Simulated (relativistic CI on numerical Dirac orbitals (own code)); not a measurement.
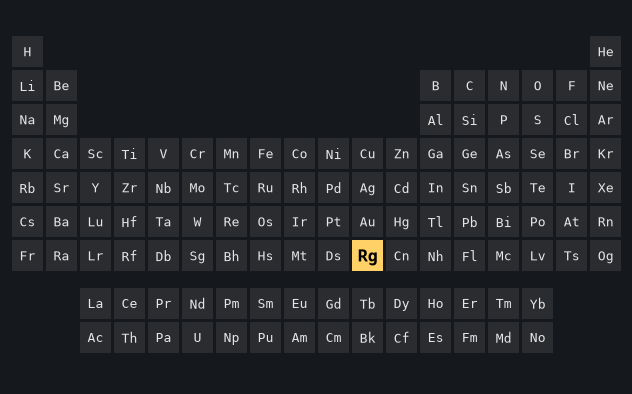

The place of roentgenium in the periodic table.

**Relativistic CI calculation for Rg²⁺**

- system: Rg²⁺.
- method: Dirac-Coulomb-Breit CI, KLI orbitals optimised for each configuration, model QED (radiative potential, 1s self-energy scaled to tabulated hydrogen-like ionisation energies), numerical settings as typed (relativistic CI on numerical Dirac orbitals, in-house)

**What the run reported**

- outcome: not converged
- hardware: 1 CPU thread, shared host

**What went wrong**

One thing in this input was made wrong on purpose: speed of light. The run did not meet its convergence test, so its last values are not results. To bear in mind: SCF of 1s2 2s2 2p6 3s2 3p6 3d10 4s2 4p6 4d10 4f14 5s2 5p6 5d10 5f14 6s2 6p6 6d7 7s2 stopped: an orbital could not be found.

**The input**
```
atom Rg  Z=111  charge=2  electrons=109
nucleus A=282  rms_radius_fm=6.0522
hamiltonian dirac-coulomb  breit=on  qed=on  c_scale=0.2
orbitals kli  potential=per-configuration
slater_scale 1
correlation none
mixing on
grid step=0.0125 r_max=107.9
scf mixing=0.4 start=green max_iterations=72 tolerance=2e-08 node_fill=0.05
configurations
  [Rn] 5f14 6d7 7s2
  [Rn] 5f14 6d8 7s
end
```

The run was one of a batch that the task file lists, launched with:
```bash
python <driver script> task.json out
```

The program writes its results to a structured record and prints no log; tables and figures of this report are taken from that record.
